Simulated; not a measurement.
Single-point calculation, with input and output: MgCdSe2

System: MgCdSe2 (R3m, 4 atoms in the cell).
Method: DFT, HSE06, plane waves, PAW, no spin polarisation (unnamed code).

The structure was built on a prototype by a generator; it need not be a known phase. The geometry comes from this level: r2SCAN. Figures and captions count atoms from 1; the log counts them from 0 in places.

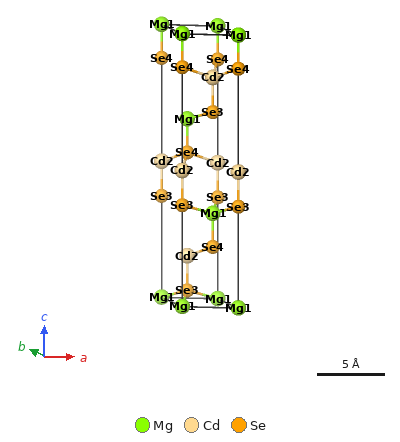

Fig. 1: The structure as given in the input (ball-and-stick view of the cell 3 times as large as that of the calculation, set on its symmetry axes, seen slightly off an axis; atoms are numbered from 1 in the order of the input).

The input
```yaml
crystal:
  lattice:
    - [2.1376581536, 1.2341775104, 6.9627500308]
    - [-2.1376581536, 1.2341775104, 6.9627500308]
    - [0.0, -2.4683550208, 6.9627500308]
  atoms:
    - { symbol: Mg, position: [1.0010661849, 0.0010661849, 0.0010661849] }
    - { symbol: Cd, position: [0.4990980088, 0.4990980088, 0.4990980088] }
    - { symbol: Se, position: [0.372030114, 0.372030114, 0.372030114] }
    - { symbol: Se, position: [0.8778056923, 0.8778056923, 0.8778056923] }
kpoints:
  mp_grid: { grid: [4, 4, 4] }
  band_path:
    path:
      - [0.0, 0.0, 0.0]
      - [-0.5, -0.5, -0.5]
      - [-0.5, -0.1876127289, -0.8123872711]
      - [-0.1876127289, 0.1876127289, -0.5]
      - [0.0, 0.0, -0.5]
      - [0.0, 0.3438063645, -0.3438063645]
      - [-0.3438063645, 0.0, -0.6561936355]
      - [-0.5, 0.0, -0.5]
    npoints: 1
hamiltonian:
  xc: hse06
scf:
  occupations: { method: fixed }
  n_extra_bands: 5
output:
  forces: true
  stress: true
  eigenvalues: true
```

Launch command:
```bash
dft run input.yaml --threads 4 --pin off --max-ram 5529MiB --backend cpu --events-out ev --progress --plain --runs-dir out
```

Output
```
Warning: output.stress: scf.convergence.dr2_threshold = 1e-7 eV (the SCF's general default) is looser than the 4e-10 eV advised for a printed stress (1e-10 eV for each atom of the cell: 4). What an SCF threshold leaves in a stress goes as its square root, and in the free energy as the threshold itself, and one threshold admits the most on a small cell: of the crystals measured, under no hybrid functional and no lock of the moments, on runs that ended without the residual-converged pass, on stresses that held no estimate of that error, the worst erred by over 100 MPa in a component at 1e-7 eV an atom and by under 5 at 1e-10. Set scf.convergence.dr2_threshold to 4e-10 eV or tighter. The threshold is an SCF's pass mark: one that does not reach it within its budget of iterations ends unconverged, or closes short of it on a stop that the run arms, and scf.convergence.dr2_threshold's page says what that costs each kind of run
Warning: output.stress: scf.exx.energy_threshold = 1e-6 eV is looser than the 4e-8 eV advised for a stress under a hybrid functional (1e-8 eV for each atom of the cell: 4). Every SCF of the exchange loop can meet its threshold on dr2 while the loop round them stops early: no threshold on dr2 bounds what that leaves in the stress. Set scf.exx.energy_threshold to 4e-8 eV or tighter. The threshold is the loop's pass mark: a loop that does not reach it within its budget of cycles ends unconverged, and scf.exx.energy_threshold's page has the law
basis.fft_grid_basis auto: the FFT boxes are laid along the combinations [[1, 0, -1], [0, 1, -1], [0, 0, 1]] of the cell's own vectors, 4.275, 4.275 and 7.387 Å long. The dense box has 30×30×50 points. Along the cell's own vectors, as sized, it would have 50×50×50, 2.78 times as many. Of the 6 symmetry operations that the crystal satisfies within crystal.symmetry.tolerance (time reversal apart; of a slab, those that keep its plane) the dense box along the cell's own vectors carries 6, and the one as laid loses 4 of those. basis.fft_grid_basis: typed keeps the cell's own vectors: state it where this run's energies or levels are differenced outside the engine with another run's, or held beside a run that keeps those vectors.
scf.n_extra_bands = 5 over 31 filled bands (N_el = 62.0): the run solves 36 bands
Engine: dft, aarch64-unknown-linux-gnu
Pseudopotentials: kind: paw
Pseudopotential: Mg, paw, valence charge 10, recommended cutoff 420 eV (normal), Mg.paw
Pseudopotential: Cd, paw, valence charge 20, recommended cutoff 420 eV (normal), Cd.paw
Pseudopotential: Se, paw, valence charge 16, recommended cutoff 420 eV (normal), Se.paw
Functional definition: HSE06
  parameter a = 0.25
  parameter omega = 0.11/bohr
  exchange = pbe_x - a*pbe_x_sr(omega) + a*exact_x_sr(omega)
  correlation = pbe_c
davidson cushion auto → on  (no smearing: the cushion is to keep the highest requested band from converging to the state above it; pin scf.eigensolver.cushion to override)
Crystal: 4 atoms, lattice volume = 110.217 Å³
Basis set: ecut = 420 eV, 2135 PW (Γ), FFT grids on a1−a3, a2−a3, a3, exchange–correlation on 60×60×100 points (8 copies of the dense FFT grid, shifted against one another)
Bands: 36, of which v1, the nominal top of the filled ones, is band 31 counted from 1 (30 counted from 0)
Symmetry: 6 space group operations
Space group: R3m (ITA 160), of the structure as read, at distance tolerance 4.8e-5 Å
k-points: 13 of 64 (time reversal used)
Non-local potential: Mg, projectors of the file, l = 0: 3, l = 1: 2, l = 2: 1
Non-local potential: Cd, projectors of the file, l = 0: 3, l = 1: 2, l = 2: 2, l = 3: 1
Non-local potential: Se, projectors of the file, l = 0: 2, l = 1: 2, l = 2: 3, l = 3: 1
PAW form: soft (Blöchl's): semilocal exchange-correlation on the pseudo side does not see the compensation charge
PAW frozen core: Mg, regenerated for the run's functional, and the local potential with it (the file was generated under x = pbe(κ = 0.804, μ = 0.2195149727645171), c = pbe(β = 0.06672455060314922))
PAW frozen core: Cd, regenerated for the run's functional, and the local potential with it (the file was generated under x = pbe(κ = 0.804, μ = 0.2195149727645171), c = pbe(β = 0.06672455060314922))
PAW frozen core: Se, regenerated for the run's functional, and the local potential with it (the file was generated under x = pbe(κ = 0.804, μ = 0.2195149727645171), c = pbe(β = 0.06672455060314922))
PAW one-centre angular grid: Mg, 110 points (default); XC on 96 Gauss nodes
PAW one-centre angular grid: Cd, 590 points (default); XC on 64 Gauss nodes
PAW one-centre angular grid: Se, 590 points (default); XC on 64 Gauss nodes
Initial density: superposition of atomic densities (neutral atoms: chi_scale 0, normalization atom), corrected by the library's trained network
Initial wavefunctions: pseudopotential atomic-orbital guess
Functional: x = pbe(κ = 0.804, μ = 0.2195149727645171), c = pbe(β = 0.06672455060314922), warm-up for x = pbe(κ = 0.804, μ = 0.2195149727645171) + 0.25 (exact − pbe) at short range (hse, ω = 0.20786987370883472 Å⁻¹), c = pbe(β = 0.06672455060314922); HSE06 as pw.x's `hse` composes it (authors' and Libxc's form: `xc: wpbeh`)
SCF iter   1: F=—  HF=-21120.127442 eV  |F-HF|=—  |Δ(HF+E_count)|=         —  Δρ=9.64e-4  dr2=1.70e-3  ethr=1.77e-3  ⟨swp⟩=10.5  Hψ=2079  notcnv=0
preconditioner: auto → none  [insulator: Δε(μ)=1.306 eV  Ē_g=10.666 eV  n_scr=28 (ndim 8)  ℏωp=18.0 eV  f_vac=0.173]
iter 2 solved again at ethr=2.54e-7 eV; its pass at ethr=2.74e-6 eV (dr2=1.58e-4 eV) is discarded
SCF iter   2: F=-21120.126930 eV  HF=-21120.127021 eV  |F-HF|=9.13e-5  |Δ(HF+E_count)|=   4.21e-4  Δρ=3.57e-4  dr2=1.57e-4  ethr=2.54e-7  ⟨swp⟩=2.0  Hψ=2729  notcnv=0
SCF 1 stopped early in 2 iterations: F = -21120.126930 eV  dr2 = 1.57e-4
  greatest PAW one-centre occupation: 1.000 electrons in one spin orbital (limit 2), on the Cd atom at site 1 (counted from 0), in its partial waves of l = 0
Initial density: handed on by an earlier stage of this run
Initial wavefunctions: those handed on with the density
Functional: x = pbe(κ = 0.804, μ = 0.2195149727645171) + 0.25 (exact − pbe) at short range (hse, ω = 0.20786987370883472 Å⁻¹), c = pbe(β = 0.06672455060314922); HSE06 as pw.x's `hse` composes it (authors' and Libxc's form: `xc: wpbeh`)
Exchange kernel: α = 0.2500, screened, ω = 0.2079 Å⁻¹, Wigner–Seitz truncation, v(0) = 1040.3359 eV·Å³, q-mesh 4×4×4, nearest image of the exchange supercell L = 17.10 Å, pair-density grid 25×25×48, without the augmentation charges, whose exchange is taken in its separable form by FFT convolution over the k-point mesh (the finest that the files' search goes to), smooth part of the exact exchange by density-matrix convolution
Frozen-core exchange: fock
SCF iter   1: F=—  HF=-21127.490715 eV  |F-HF|=—  |Δ(HF+E_count)|=         —  Δρ=5.10e-3  dr2=2.28e-2  ethr=2.54e-6  ⟨swp⟩=6.9  Hψ=2136  notcnv=0
preconditioner: auto → none  [insulator: Δε(μ)=2.242 eV  Ē_g=12.423 eV  n_scr=28 (ndim 8)  ℏωp=18.0 eV  f_vac=0.172]
SCF iter   2: F=—  HF=-21127.475457 eV  |F-HF|=—  |Δ(HF+E_count)|=   1.53e-2  Δρ=2.02e-3  dr2=2.66e-3  ethr=2.54e-6  ⟨swp⟩=4.1  Hψ=1745  notcnv=0
SCF iter   3: F=—  HF=-21127.487648 eV  |F-HF|=—  |Δ(HF+E_count)|=   1.22e-2  Δρ=1.27e-3  dr2=1.02e-3  ethr=2.54e-6  ⟨swp⟩=4.0  Hψ=1508  notcnv=0
SCF iter   4: F=—  HF=-21127.487451 eV  |F-HF|=—  |Δ(HF+E_count)|=   1.97e-4  Δρ=4.23e-4  dr2=1.27e-4  ethr=1.59e-6  ⟨swp⟩=3.0  Hψ=1100  notcnv=0
SCF iter   5: F=—  HF=-21127.487452 eV  |F-HF|=—  |Δ(HF+E_count)|=   1.36e-6  Δρ=5.79e-5  dr2=4.13e-5  ethr=1.54e-7  ⟨swp⟩=3.1  Hψ=1151  notcnv=0
SCF iter   6: F=—  HF=-21127.487647 eV  |F-HF|=—  |Δ(HF+E_count)|=   1.95e-4  Δρ=1.14e-4  dr2=1.39e-5  ethr=2.76e-8  ⟨swp⟩=4.2  Hψ=1406  notcnv=0
SCF iter   7: F=-21127.487642 eV  HF=-21127.487643 eV  |F-HF|=8.78e-7  |Δ(HF+E_count)|=   4.21e-6  Δρ=1.46e-5  dr2=9.64e-7  ethr=2.11e-8  ⟨swp⟩=3.0  Hψ=1241  notcnv=0
SCF 2 stopped early in 7 iterations: F = -21127.487642 eV  dr2 = 9.64e-7
  Residual-converged pass: ⟨swp⟩=4.0  Hψ=1487  notcnv=0  max |occ|·‖R‖ = 5.7e-6 eV (tolerance 6.7e-6 eV)  dr2=9.67e-7  dr2_onsite=6.48e-8  max |Δocc| = 0.0e0
  greatest PAW one-centre occupation: 1.001 electrons in one spin orbital (limit 2), on the Cd atom at site 1 (counted from 0), in its partial waves of l = 1
hybrid outer 1: dexx = +1.422e-2 eV, tail = 1.15e-4 eV
Exchange kernel: α = 0.2500, screened, ω = 0.2079 Å⁻¹, Wigner–Seitz truncation, v(0) = 1040.3359 eV·Å³, q-mesh 4×4×4, nearest image of the exchange supercell L = 17.10 Å, pair-density grid 25×25×48, without the augmentation charges, whose exchange is taken in its separable form by FFT convolution over the k-point mesh (the finest that the files' search goes to), smooth part of the exact exchange by density-matrix convolution
Frozen-core exchange: fock
SCF iter   1: F=—  HF=-21127.487937 eV  |F-HF|=—  |Δ(HF+E_count)|=         —  Δρ=4.32e-5  dr2=1.33e-6  ethr=9.27e-7  ⟨swp⟩=2.8  Hψ=1057  notcnv=0
preconditioner: auto → none  [insulator: Δε(μ)=2.278 eV  Ē_g=12.380 eV  n_scr=28 (ndim 8)  ℏωp=18.0 eV  f_vac=0.176]
SCF iter   2: F=—  HF=-21127.487937 eV  |F-HF|=—  |Δ(HF+E_count)|=   9.60e-7  Δρ=1.86e-5  dr2=2.29e-7  ethr=2.00e-9  ⟨swp⟩=4.1  Hψ=1751  notcnv=0
SCF iter   3: F=—  HF=-21127.487937 eV  |F-HF|=—  |Δ(HF+E_count)|=   2.09e-8  Δρ=7.47e-6  dr2=9.25e-8  ethr=2.34e-10  ⟨swp⟩=3.0  Hψ=1368  notcnv=0
SCF iter   4: F=—  HF=-21127.487938 eV  |F-HF|=—  |Δ(HF+E_count)|=   4.85e-7  Δρ=4.72e-6  dr2=1.83e-8  ethr=4.31e-11  ⟨swp⟩=5.3  Hψ=1774  notcnv=0
SCF iter   5: F=-21127.487938 eV  HF=-21127.487938 eV  |F-HF|=4.07e-10  |Δ(HF+E_count)|=   5.39e-9  Δρ=7.29e-7  dr2=6.55e-10  ethr=2.59e-11  ⟨swp⟩=3.0  Hψ=1289  notcnv=0
SCF 3 converged in 5 iterations: F = -21127.487938 eV  dr2 = 6.55e-10
  Residual-converged pass: ⟨swp⟩=3.0  Hψ=1185  notcnv=0  max |occ|·‖R‖ = 6.0e-7 eV (tolerance 6.3e-7 eV)  dr2=6.65e-10  dr2_onsite=5.98e-10  max |Δocc| = 0.0e0
```

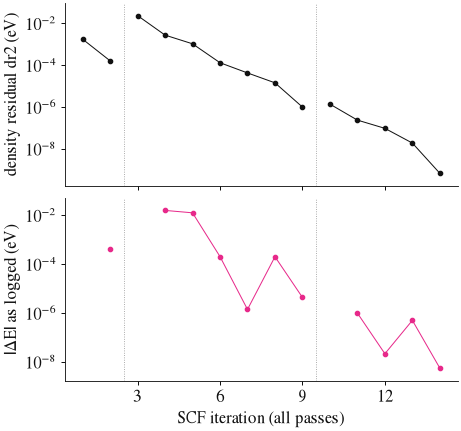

Fig. 2: Convergence of the self-consistent field: density residual dr2 and size of the energy change against the SCF iteration. The run starts with a semilocal functional; after that each stretch between dotted lines is one SCF of the hybrid functional between two exact rebuilds of the exchange operator by the outer loop. Early passes are stopped at a loose threshold. The passes take 2, 7 and 5 iterations.

```
hybrid outer 2: dexx = +7.075e-7 eV, tail = 5.56e-8 eV, Δε = 2.36e-3 eV (about 9.12e-5 eV left of the loop's levels), ΔF = 4.40e-3 eV/Å (tail 9.47e-4)
NSCF: frozen V_eff on 8 k-points
hybrid SCF converged: 2 outer / 12 inner (+2 warm-up), last move |dexx| = 7.08e-7 eV, tail = 5.56e-8 eV
Stability not checked: this state was not tested for a lower state beside it, because the functional holds exact exchange (a hybrid, or Hartree-Fock), whose exchange loop this test does not read (fock_operator; see scf.lower_state_search)
Free energy (F): -21127.487938 eV
Frozen-core exchange: fock
Harris-Foulkes:  -21127.487938 eV  (|F-HF|=4.07e-10)
Internal energy: -21127.487938 eV  (E = F + TS)
E sigma→0 (E₀):  -21127.487938 eV
Fermi energy:    5.280888 eV
--- Per-component energies (eV) ---
  E_band       = -1869.262614
  E_kinetic    = 818.926171
  E_local      = -11053.821285  (includes V_loc(G=0)·N_el)
  E_nonlocal   = -1064.546126
  E_hartree    = 5104.977709
  E_xc         = -332.723214
  E_vxc        = -363.705118  (∫ρ·V_xc dr)
  E_exx        = -276.454902  (= α·E_x^exact, valence–valence)
  E_paw        = -8008.008862  (= ΣΔE_a)
  E_vpaw       = 136.836078  (= ΣTr[D̂ρ^β])
  E_aug_tail   = -0.001216  (compensation charges beyond the density's cutoff)
  E_ewald      = -6313.057368
  E_core_change = -2.778846  (= ΣΔE_core)
  E_smearing   = -0.000000  (= −TS)
  E_closure    = 0.000000  (closes the sum)
  Σ components = -21127.487938   (vs F -21127.487938, Δ=3.64e-12)
--- Forces (eV/Å), atoms counted from 1 ---
  atom   1  Mg    -0.00000000     0.00000000    -0.01642401
  atom   2  Cd    -0.00000000     0.00000000     0.00419467
  atom   3  Se     0.00000000    -0.00000000     0.00784036
  atom   4  Se     0.00000000    -0.00000000     0.00451174
  max |Σ_I F_I| component: 1.23e-4 eV/Å
--- Stress (GPa, compression-positive) ---
        0.316467       0.000000      -0.000000
        0.000000       0.316467      -0.000000
       -0.000000      -0.000000       0.119567
  P = ⅓ Tr σ = 0.2508 GPa (2.508 kbar)
--- Band table (eV; the first three rows and the last of 13) ---
  k-point 0: bands = ["-101.2200", "-74.6359", "-60.9490", "-60.9490", "-60.9477", "-44.5719", "-44.5719", "-44.5516", "-44.5516", "-44.5480", "-44.5083", "-44.4970", "-44.4970", "-44.4724", "-44.4724", "-39.5322", "-39.5273", "-39.5273", "-8.0056", "-7.4888", "-3.5760", "-3.5760", "-3.2991", "-3.2758", "-3.2758", "1.0851", "4.3087", "4.3087", "5.1092", "5.2809", "5.2809", "7.5590", "9.5175", "12.6536", "12.6591", "12.6591"]
  k-point 1: bands = ["-101.2200", "-74.6358", "-60.9490", "-60.9490", "-60.9477", "-44.5719", "-44.5719", "-44.5516", "-44.5516", "-44.5480", "-44.5083", "-44.4970", "-44.4969", "-44.4724", "-44.4723", "-39.5321", "-39.5280", "-39.5276", "-7.7853", "-7.4011", "-3.5140", "-3.4662", "-3.3168", "-3.2668", "-3.1931", "1.5180", "2.9289", "3.1691", "4.0306", "4.6328", "4.7008", "9.5420", "10.6191", "11.6058", "12.3678", "13.2671"]
  k-point 2: bands = ["-101.2200", "-74.6358", "-60.9490", "-60.9490", "-60.9477", "-44.5719", "-44.5719", "-44.5516", "-44.5516", "-44.5480", "-44.5083", "-44.4970", "-44.4969", "-44.4723", "-44.4722", "-39.5321", "-39.5287", "-39.5278", "-7.5191", "-7.3419", "-3.4661", "-3.4073", "-3.2753", "-3.2391", "-3.0224", "1.3678", "1.8284", "3.1909", "3.4414", "3.8115", "4.1772", "10.2449", "10.2972", "11.5407", "12.2473", "13.3387"]
  k-point 12: bands = ["-101.2200", "-74.6359", "-60.9490", "-60.9490", "-60.9477", "-44.5719", "-44.5719", "-44.5516", "-44.5516", "-44.5480", "-44.5083", "-44.4970", "-44.4970", "-44.4724", "-44.4724", "-39.5322", "-39.5273", "-39.5273", "-7.8215", "-7.6880", "-3.5763", "-3.5763", "-3.4005", "-3.2754", "-3.2754", "2.3028", "3.1209", "4.3827", "4.3827", "5.1615", "5.1615", "8.9547", "9.6567", "12.2566", "12.9983", "12.9983"]
```

File bands.tsv
```
# k_distance	band_0	band_1	band_2	band_3	band_4	band_5	band_6	band_7	band_8	band_9	band_10	band_11	band_12	band_13	band_14	band_15	band_16	band_17	band_18	band_19	band_20	band_21	band_22	band_23	band_24	band_25	band_26	band_27	band_28	band_29	band_30	band_31	band_32	band_33	band_34	band_35
# fermi_ev = 5.280888
# lock_threshold_ev = 1e-6
# [0, 0, 0] at k_distance = 0.000000
# [-0.5, -0.5, -0.5] at k_distance = 0.451200
# [-0.5, -0.1876127289, -0.8123872711] at k_distance = 1.369395
# [-0.1876127289, 0.1876127289, -0.5] at k_distance = 1.688537
# [0, 0, -0.5] at k_distance = 2.239985
# [0, 0.3438063645, -0.3438063645] at k_distance = 2.767840
# [-0.3438063645, 0, -0.6561936355] at k_distance = 3.073329
# [-0.5, 0, -0.5] at k_distance = 3.532426
# levels_relative_to = fermi_ev
# free_energy_ev = -21127.487938
# largest_residual_norms_ev = 4.410e-5 4.562e-5 5.871e-5 5.630e-5 5.590e-5 5.413e-5 5.852e-5 4.409e-5 3.756e-5 4.109e-5 4.385e-5 5.072e-5 2.764e-5 5.138e-5 3.611e-5 1.275e-4 1.144e-4 1.256e-4 3.347e-4 2.835e-4 1.010e-3 1.458e-3 1.185e-3 2.154e-3 2.155e-3 5.818e-4 5.589e-4 5.748e-4 6.336e-4 9.987e-4 1.001e-3 8.698e-4 6.480e-4 8.344e-4 8.763e-4 8.297e-4
0.000000	-106.500898	-79.916747	-66.229888	-66.229888	-66.228581	-49.852740	-49.852740	-49.832513	-49.832513	-49.828859	-49.789202	-49.777858	-49.777858	-49.753289	-49.753289	-44.813055	-44.808208	-44.808208	-13.286511	-12.769714	-8.856925	-8.856925	-8.579995	-8.556710	-8.556710	-4.195824	-0.972167	-0.972167	-0.171641	0.000000	0.000000	2.278108	4.236635	7.372749	7.378219	7.378219
0.451200	-106.500915	-79.916747	-66.229898	-66.229898	-66.228584	-49.852742	-49.852742	-49.832516	-49.832516	-49.828862	-49.789203	-49.777860	-49.777860	-49.753290	-49.753290	-44.813057	-44.808209	-44.808209	-13.102397	-12.968913	-8.857215	-8.857215	-8.681427	-8.556329	-8.556329	-2.978070	-2.160016	-0.898156	-0.898156	-0.119381	-0.119381	3.673846	4.375846	6.975732	7.717417	7.717417
1.369395	-106.500940	-79.916718	-66.229984	-66.229735	-66.228572	-49.852792	-49.852781	-49.832488	-49.832458	-49.828905	-49.789227	-49.777860	-49.777766	-49.753148	-49.753117	-44.813006	-44.809437	-44.809083	-12.767582	-12.575820	-8.761013	-8.600959	-8.585611	-8.563828	-8.189584	-3.975777	-3.420250	-2.474061	-2.248349	-1.371485	-1.249975	4.873053	5.457984	6.669287	7.096460	8.408121
1.688537	-106.500940	-79.916718	-66.229984	-66.229735	-66.228572	-49.852792	-49.852781	-49.832488	-49.832458	-49.828905	-49.789227	-49.777860	-49.777766	-49.753148	-49.753117	-44.813006	-44.809437	-44.809083	-12.767582	-12.575820	-8.761013	-8.600959	-8.585611	-8.563828	-8.189584	-3.975777	-3.420250	-2.474061	-2.248349	-1.371485	-1.249975	4.873053	5.457984	6.669287	7.096460	8.408121
2.239985	-106.500933	-79.916720	-66.229878	-66.229846	-66.228570	-49.852797	-49.852763	-49.832488	-49.832468	-49.828898	-49.789223	-49.777868	-49.777769	-49.753189	-49.753107	-44.813009	-44.809617	-44.808684	-12.800028	-12.622800	-8.747033	-8.688180	-8.556186	-8.520036	-8.303294	-3.913044	-3.452470	-2.090005	-1.839533	-1.469360	-1.103647	4.964036	5.016347	6.259828	6.966400	8.057783
2.767840	-106.500927	-79.916717	-66.229981	-66.229727	-66.228560	-49.852791	-49.852780	-49.832487	-49.832457	-49.828904	-49.789225	-49.777859	-49.777765	-49.753146	-49.753117	-44.813005	-44.809432	-44.809098	-12.766488	-12.573515	-8.760858	-8.595289	-8.587894	-8.566028	-8.185395	-3.960713	-3.374353	-2.621565	-2.183153	-1.418947	-1.250927	4.861318	5.894724	6.313524	7.092010	8.251426
3.073329	-106.500927	-79.916717	-66.229981	-66.229727	-66.228560	-49.852791	-49.852780	-49.832487	-49.832457	-49.828904	-49.789225	-49.777859	-49.777765	-49.753146	-49.753117	-44.813005	-44.809432	-44.809098	-12.766488	-12.573515	-8.760858	-8.595289	-8.587894	-8.566028	-8.185395	-3.960713	-3.374353	-2.621565	-2.183153	-1.418947	-1.250927	4.861318	5.894724	6.313524	7.092010	8.251426
3.532426	-106.500931	-79.916719	-66.229871	-66.229848	-66.228571	-49.852797	-49.852762	-49.832487	-49.832468	-49.828899	-49.789223	-49.777867	-49.777770	-49.753188	-49.753107	-44.813011	-44.809618	-44.808683	-12.828162	-12.588054	-8.745890	-8.675704	-8.569876	-8.519587	-8.287932	-4.294793	-3.743255	-1.776436	-1.725617	-0.750434	-0.710084	3.849135	4.042077	5.252002	7.495204	7.639980
```

Key numbers

- outcome: converged
- space group (tolerance 0.01 Å): R3m (160)
- electrons treated: 62
- free energy: −21127.4879 eV
- Fermi energy: 5.281 eV
- gap on the k-point mesh: 2.28 eV
- pressure: 0.25 GPa
- largest force (length of the vector): 0.016 eV/Å
- hardware: 4 threads of Arm Neoverse V1, 24 GiB of memory available, shared host
- wall time: 79 s (CPU time 4.9 min)
- peak memory: 2 GiB

Notes

The program warns: the exchange loop's threshold is looser than advised for the stress; the SCF threshold is looser than advised for the printed stress.
